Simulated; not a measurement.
# Resistivity from frozen vibrations: Ir(111) with 4 thermally displaced layers, 2x2

Wanted: the phonon-limited resistivity of Ir at 80 K by the Landauer route.

Program: an electronic-structure code. Level of theory: plane-wave DFT, PBE, PAW files; ballistic transport by layer matching (Landauer), zero bias; PAW set soft_1. Results are calculated unless marked as measured.

## Step 1: Starting point

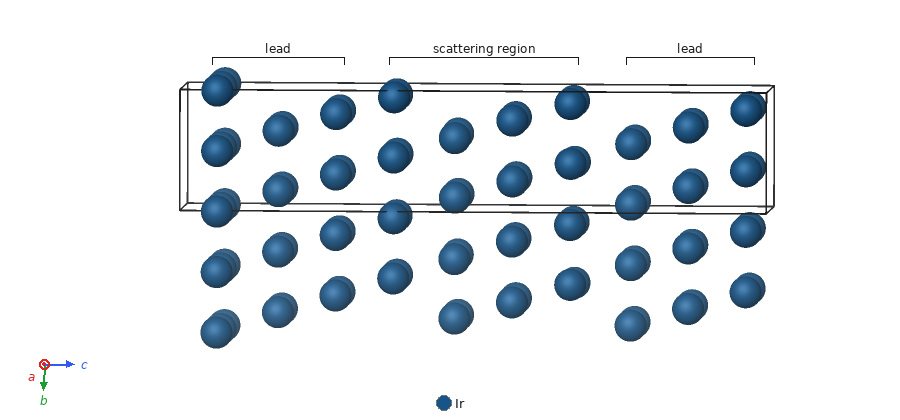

The cell as given, from the side, with the c axis across the page (iridium blue). 1×2×1 cells are drawn. Some periodic images of atoms are drawn too.

The cell holds 40 atoms: 40 Ir. Cell: a = 5.430 Å, b = 5.430 Å, c = 22.222 Å, α = 93.5°, β = 86.5°, γ = 120.0°. It derives from Ir. Regions: lead, 24 atoms (24 Ir); scattering region, 16 atoms (16 Ir). The structure is stacked along c, and the current runs across the ab planes.

## Step 2: With 4 displaced layers

Each atom of 4 layers is moved at random, by amounts drawn from a normal law 0.0236 Å wide in each direction from the Debye model (420 K) at 80 K. The layers about the cell's end stay perfect and serve as the lead. Disorder leaves little or no symmetry, which makes such runs dear. Energies from -0.05 to 0.05 eV in steps of 0.05 eV are too few for the program's thermal sum, so it prints no conductance; for a metal the transmission near the Fermi level serves, at a fraction of the cost.

Contents of input.yaml:

```yaml
crystal:
  lattice:
    - [5.4297315514, 0.0, 0.0]
    - [-2.7148657757, 4.7022854592, 0.0]
    - [1.3574328878, -0.7837142432, 22.1667862353]
  atoms:
    - { symbol: Ir, position: [0.9916666667, 0.0083333333, 0.05] }
    - { symbol: Ir, position: [0.9916666667, 0.5083333333, 0.05] }
    - { symbol: Ir, position: [0.4916666667, 0.0083333333, 0.05] }
    - { symbol: Ir, position: [0.4916666667, 0.5083333333, 0.05] }
    - { symbol: Ir, position: [0.1416666667, 0.3583333333, 0.15] }
    - { symbol: Ir, position: [0.1416666667, 0.8583333333, 0.15] }
    - { symbol: Ir, position: [0.6416666667, 0.3583333333, 0.15] }
    - { symbol: Ir, position: [0.6416666667, 0.8583333333, 0.15] }
    - { symbol: Ir, position: [0.2916666667, 0.2083333333, 0.25] }
    - { symbol: Ir, position: [0.2916666667, 0.7083333333, 0.25] }
    - { symbol: Ir, position: [0.7916666667, 0.2083333333, 0.25] }
    - { symbol: Ir, position: [0.7916666667, 0.7083333333, 0.25] }
    - { symbol: Ir, position: [0.9417679208, 0.057784393, 0.3506812911] }
    - { symbol: Ir, position: [0.9407149804, 0.5557111324, 0.3503846701] }
    - { symbol: Ir, position: [0.4498294643, 0.062958048, 0.3492513561] }
    - { symbol: Ir, position: [0.4346007867, 0.5552150197, 0.3500439632] }
    - { symbol: Ir, position: [0.0812413424, 0.4070152183, 0.4486745816] }
    - { symbol: Ir, position: [0.0871778121, 0.9055478641, 0.4496635152] }
    - { symbol: Ir, position: [0.5960912048, 0.4135386136, 0.4498632629] }
    - { symbol: Ir, position: [0.5958709687, 0.9050597916, 0.4503739416] }
    - { symbol: Ir, position: [0.2459579966, 0.2586729686, 0.5492090545] }
    - { symbol: Ir, position: [0.2364768493, 0.7560769386, 0.5502342468] }
    - { symbol: Ir, position: [0.7367856261, 0.2572561139, 0.5498306141] }
    - { symbol: Ir, position: [0.7444907974, 0.7594728295, 0.5503780507] }
    - { symbol: Ir, position: [0.8883630869, 0.1078223385, 0.6508340047] }
    - { symbol: Ir, position: [0.8947271984, 0.6022877048, 0.6516105344] }
    - { symbol: Ir, position: [0.3994240102, 0.1122983977, 0.6502813318] }
    - { symbol: Ir, position: [0.3936116322, 0.6159926772, 0.6520853517] }
    - { symbol: Ir, position: [0.0416666667, 0.4583333333, 0.75] }
    - { symbol: Ir, position: [0.0416666667, 0.9583333333, 0.75] }
    - { symbol: Ir, position: [0.5416666667, 0.4583333333, 0.75] }
    - { symbol: Ir, position: [0.5416666667, 0.9583333333, 0.75] }
    - { symbol: Ir, position: [0.1916666667, 0.3083333333, 0.85] }
    - { symbol: Ir, position: [0.1916666667, 0.8083333333, 0.85] }
    - { symbol: Ir, position: [0.6916666667, 0.3083333333, 0.85] }
    - { symbol: Ir, position: [0.6916666667, 0.8083333333, 0.85] }
    - { symbol: Ir, position: [0.8416666667, 0.1583333333, 0.95] }
    - { symbol: Ir, position: [0.8416666667, 0.6583333333, 0.95] }
    - { symbol: Ir, position: [0.3416666667, 0.1583333333, 0.95] }
    - { symbol: Ir, position: [0.3416666667, 0.6583333333, 0.95] }
kpoints:
  mp_grid: { grid: [5, 5, 1] }
hamiltonian:
  xc: pbe
  pseudopotentials: { kind: paw, paw: { folder: soft_1 } }
scf:
  occupations: { method: fermi_dirac, width: 0.1 }
output:
  transmission:
    leads: [[0, 4]]
    kmesh: [10, 10]
    e_range: [-0.05, 0.05]
    de: 0.05
  write_potential: true
  write_density: true
  volumetric_format: npy
  elf: true
```

The run is started by

```
> dft run input.yaml --threads 8 --pin off --max-ram 15360MiB --backend cpu --events-out ev --progress --plain --runs-dir out
```

Numbers of over 12 decimals in the logs are rounded to 6 here.

The program printed:

```text
Engine: dft, aarch64-unknown-linux-gnu
Pseudopotentials: kind: paw
Pseudopotential: Ir, paw, valence charge 17, recommended cutoff 420 eV (normal), soft_1/Ir.paw
Functional definition: PBE
  parameter kappa = 0.804
  parameter beta = 0.066725
  exchange = pbe_x(kappa = kappa, mu = beta*pi^2/3)
  correlation = pbe_c(beta = beta)
Crystal: 40 atoms, lattice volume = 565.966 Å³
Basis set: ecut = 420 eV, 11009 PW (Γ)
Bands: 408, of which v1, the nominal top of the filled ones, is band 340 counted from 1 (339 counted from 0)
Symmetry: 1 space group operations
Space group: P1 (ITA 1), of the structure as read, at distance tolerance 8.3e-5 Å
k-points: 13 of 25 (time reversal used)
Non-local potential: Ir, projectors of the file, l = 0: 3, l = 1: 2, l = 2: 2, l = 3: 1
PAW form: soft (Blöchl's): semilocal exchange-correlation on the pseudo side does not see the compensation charge
PAW one-centre angular grid: Ir, 590 points (default); XC on 64 Gauss nodes
Initial density: superposition of atomic densities (chi_scale 0.1, normalization cell)
Initial wavefunctions: pseudopotential atomic-orbital guess
Functional: x = pbe(κ = 0.804, μ = 0.219515), c = pbe(β = 0.066725)
SCF iter   1: F=—  HF=-477476.637308 eV  |F-HF|=—  |Δ(HF+E_count)|=         —  Δρ=4.94e-2  dr2=9.78e0  ethr=3.10e-3  ⟨swp⟩=5.0  Hψ=17149  notcnv=0  defer=26
preconditioner: auto → Kerker (q_TF=auto, 2.813 Å⁻¹)  [metal: Δε(μ)=0.019 eV  Ē_g=7.086 eV  σ=0.100 eV  W_gap=0.05  n_scr=228 (ndim 8)  ℏωp=29.6 eV  f_vac=0.000  D(μ)=32.65/eV (n_scr^D=320)]
SCF iter   2: F=—  HF=-477474.372540 eV  |F-HF|=—  |Δ(HF+E_count)|=    2.26e0  Δρ=2.71e-2  dr2=2.86e0  ethr=1.44e-3  ⟨swp⟩=2.0  Hψ=6425  notcnv=0  defer=254
SCF iter   3: F=—  HF=-477473.555535 eV  |F-HF|=—  |Δ(HF+E_count)|=   8.17e-1  Δρ=3.19e-3  dr2=2.04e-2  ethr=4.20e-4  ⟨swp⟩=2.1  Hψ=7927  notcnv=0  defer=254
SCF iter   4: F=—  HF=-477473.562604 eV  |F-HF|=—  |Δ(HF+E_count)|=   7.07e-3  Δρ=5.50e-4  dr2=1.74e-3  ethr=3.00e-6  ⟨swp⟩=2.0  Hψ=8132  notcnv=0  defer=254
SCF iter   5: F=—  HF=-477473.562294 eV  |F-HF|=—  |Δ(HF+E_count)|=   3.10e-4  Δρ=8.99e-5  dr2=2.71e-5  ethr=2.55e-7  ⟨swp⟩=2.8  Hψ=9702  notcnv=0  defer=254
SCF iter   6: F=—  HF=-477473.563074 eV  |F-HF|=—  |Δ(HF+E_count)|=   7.80e-4  Δρ=1.93e-5  dr2=2.86e-6  ethr=3.99e-9  ⟨swp⟩=1.6  Hψ=6287  notcnv=0  defer=254
SCF iter   7: F=—  HF=-477473.563074 eV  |F-HF|=—  |Δ(HF+E_count)|=   2.24e-7  Δρ=2.62e-6  dr2=2.09e-7  ethr=4.20e-10  ⟨swp⟩=1.0  Hψ=5050  notcnv=0  defer=254
SCF iter   8: F=-477473.563074 eV  HF=-477473.563074 eV  |F-HF|=1.32e-8  |Δ(HF+E_count)|=   2.10e-9  Δρ=6.20e-7  dr2=1.42e-8  ethr=1.47e-11  ⟨swp⟩=7.0  Hψ=12636  notcnv=0
SCF 1 converged in 8 iterations: F = -477473.563074 eV  dr2 = 1.42e-8
  greatest PAW one-centre occupation: 1.000 electrons in one spin orbital (limit 2), on the Ir atom at site 28 (counted from 0), in its partial waves of l = 0
transmission: 212 of 2080 steps passed
transmission: 420 of 2080 steps passed
[...]
transmission: 2080 of 2080 steps passed
SCF converged after 8 iterations
Free energy (F): -477473.563074 eV
Harris-Foulkes:  -477473.563074 eV  (|F-HF|=1.32e-8)
Internal energy: -477472.403304 eV  (E = F + TS)
E sigma→0 (E₀):  -477472.983189 eV
Entropy (-TS):   -1.159770 eV (-28.994 meV/atom)
Fermi energy:    25.824062 eV
--- Per-component energies (eV) ---
  E_band       = -3318.561675
  E_kinetic    = 21620.963253
  E_local      = -43944.523005  (includes V_loc(G=0)·N_el)
  E_nonlocal   = 7595.485235
  E_hartree    = 16458.001868
  E_xc         = -9223.558163
  E_vxc        = -10286.737828  (∫ρ·V_xc dr)
  E_paw        = -370606.833137  (= ΣΔE_a)
  E_vpaw       = -11219.773068  (= ΣTr[D̂ρ^β])
  E_aug_tail   = 0.013735  (compensation charges beyond the density's cutoff)
  E_ewald      = -99371.953089
  E_smearing   = -1.159770  (= −TS)
  E_closure    = 0.000000  (closes the sum)
  Σ components = -477473.563074   (vs F -477473.563074, Δ=0.00e0)
--- Band table (eV; the first three rows and the last of 13) ---
  k-point 0: bands = [... 336 lower, 26.6768, 26.6998, 26.7012, 26.7069, 26.7087, 26.7111, 26.7123, 26.7142, ... 64 higher]
  k-point 1: bands = [... 336 lower, 26.1005, 26.1199, 26.1362, 26.1567, 26.1800, 26.2265, 26.2470, 26.2703, ... 64 higher]
  k-point 2: bands = [... 336 lower, 25.1368, 25.1681, 25.2034, 25.3420, 25.3617, 25.3710, 25.4917, 25.5047, ... 64 higher]
  k-point 12: bands = [... 336 lower, 25.7375, 25.7917, 25.8247, 25.8506, 25.8615, 25.8781, 25.8986, 25.9307, ... 64 higher]
--- Transmission ---
  basis      : 223 plane waves across, 40 finite elements along
  points     : 52, standing for a mesh of 10 x 10
  energies   : 3 from -0.050000 to 0.050000 eV about the Fermi level, 0.050000 eV apart; the leads are filled to 0.000000 eV, and channels, transmission and decay are at 0.000000 eV
  crystal 0  : Ir4, at the sites [0, 4], period 2.2167 Å, over 13.30 Å; its Hamiltonian steps by up to 3.3 meV
    offset         : up to 0.0000 Å between an atom of the period and one for which it stands
    channels       : 5.780000e0 a spin
    conductance    : none, the energies end too early or step too widely for 300 K: set another output.transmission.e_range or a lower de, or, where they end at an eighth of basis.ecutwfc, a higher one
  junction   : crystal 0 to crystal 0, 0.70 to 20.65 Å
    transmission   : 5.686576e0 a spin
    conductance    : none, the energies end too early or step too widely for 300 K: set another output.transmission.e_range or a lower de, or, where they end at an eighth of basis.ecutwfc, a higher one
```

The job ended after 7.8 min (8 threads of Arm Neoverse N1, shared host; peak memory 8.4 GiB; 50 min of CPU time).

Reading the cycles: dr2 is the Hartree energy of the density residual (eV), the measure of convergence; HF is the Harris–Foulkes estimate of the energy, which meets the free energy F at convergence.

This step gave:

| Property | Result |
| --- | --- |
| free energy | -477473.5631 eV |
| energy at zero smearing | -477472.9832 eV |
| Fermi energy | 25.82 eV |
| cell area | 25.53 Å² |
| transmission per spin nearest the Fermi level | 5.687 |
| open channels per spin nearest the Fermi level | 5.78 |
| step of the lead's potential | 3.3 meV |

Per spin. The transmission, zone mean by energy, zero at the Fermi level:

| energy (eV) | transmission, zone mean |
| --- | --- |
| -0.0500 | 5.80 |
| 0.0000 | 5.69 |
| 0.0500 | 5.98 |

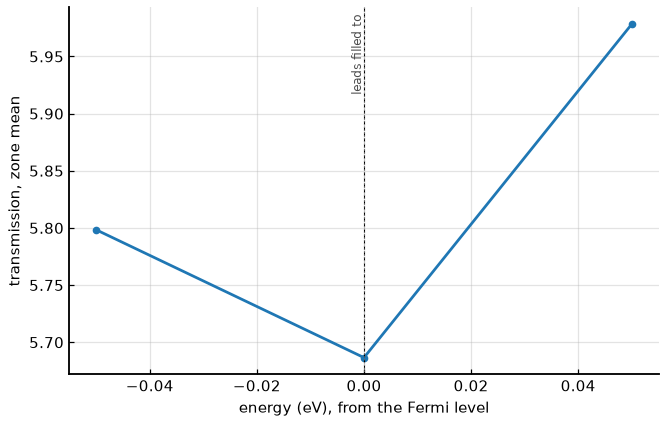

Transmission, zone mean against energy.

Per spin. The open channels, zone mean, lead by energy, zero at the Fermi level:

| energy (eV) | open channels, zone mean, lead |
| --- | --- |
| -0.0500 | 5.9 |
| 0.0000 | 5.78 |
| 0.0500 | 6.14 |

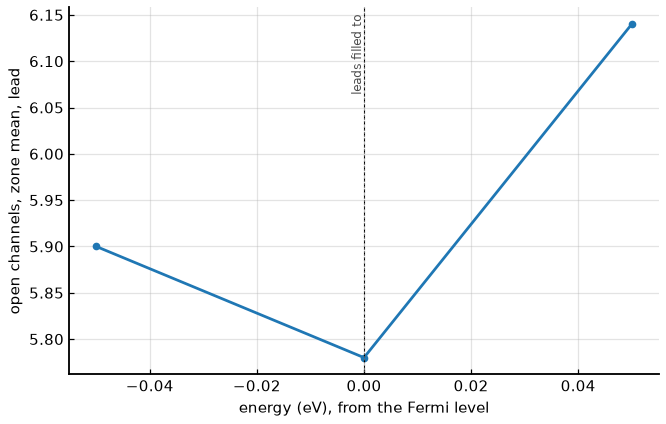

Open channels, zone mean, lead, plotted against energy.

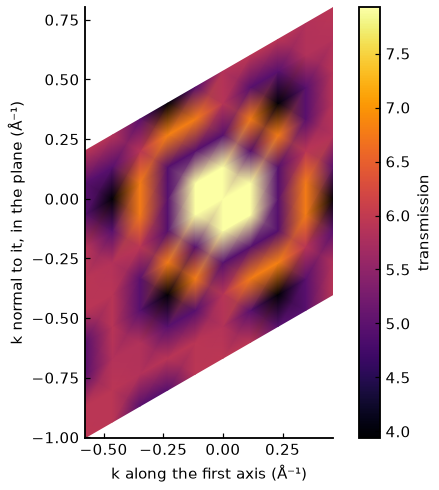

Transmission over k1 and k2. At 0.0000 eV from the Fermi level.

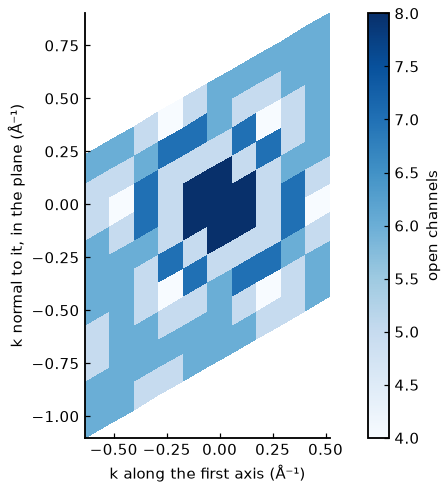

Open channels over k1 and k2. At 0.0000 eV from the Fermi level.

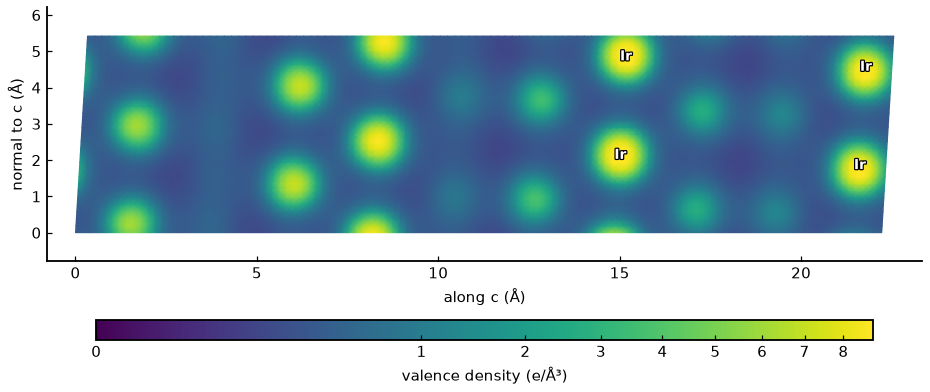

Valence density in the ca plane at fractional y = 0.616, with atoms of Ir within 0.2 Å of it. It is the smooth field of the valence electrons, not physical close to the nuclei. The colour scale is stretched toward low values.

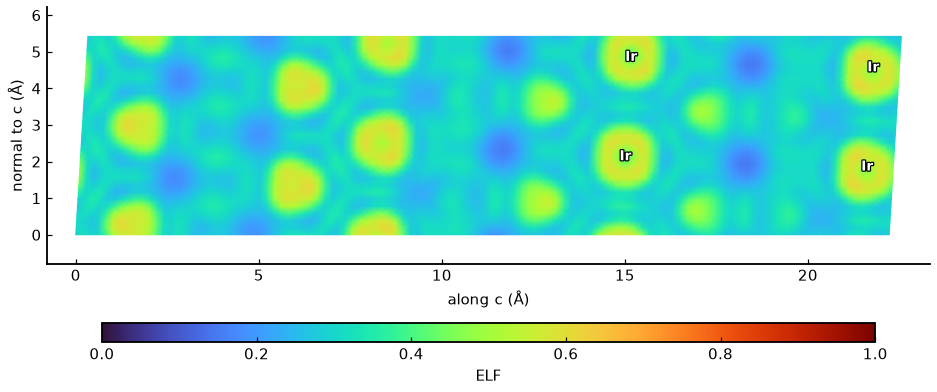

ELF in the ca plane at fractional y = 0.616, with atoms of Ir within 0.2 Å of it. It is the smooth field of the valence electrons, not physical close to the nuclei.

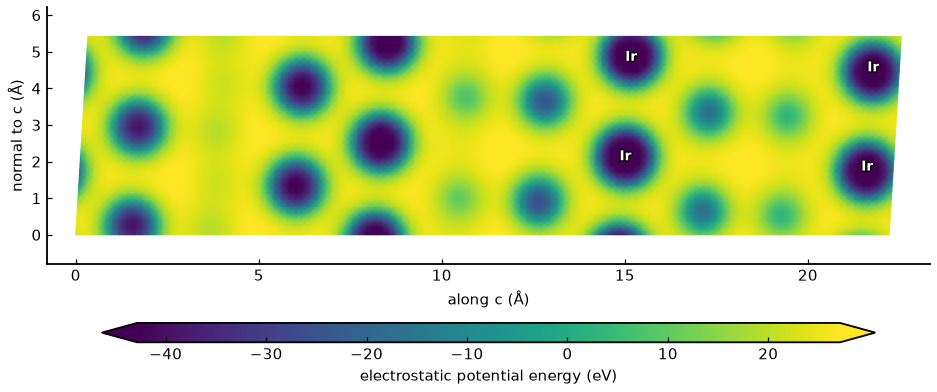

Electrostatic potential energy in the ca plane at fractional y = 0.616, with atoms of Ir within 0.2 Å of it. With pseudopotentials it is smooth inside the atoms' cores, unlike the true potential.

Over the solved energies the transmission per spin lies between 5.69 and 5.98, out of 5.94 channels of the lead on average (up to 6.14).

(Continued in part 2 of 2.)

[Logs are printed without paths, hosts, clocks, repeated set-up lines and the standing remarks that a program may print on its own settings, such as how far it seeks lower states.]

[Hosts, paths, dates, database ids (printed as entryN), source tags and the programs' standing remarks are cut or masked in the printed files.]
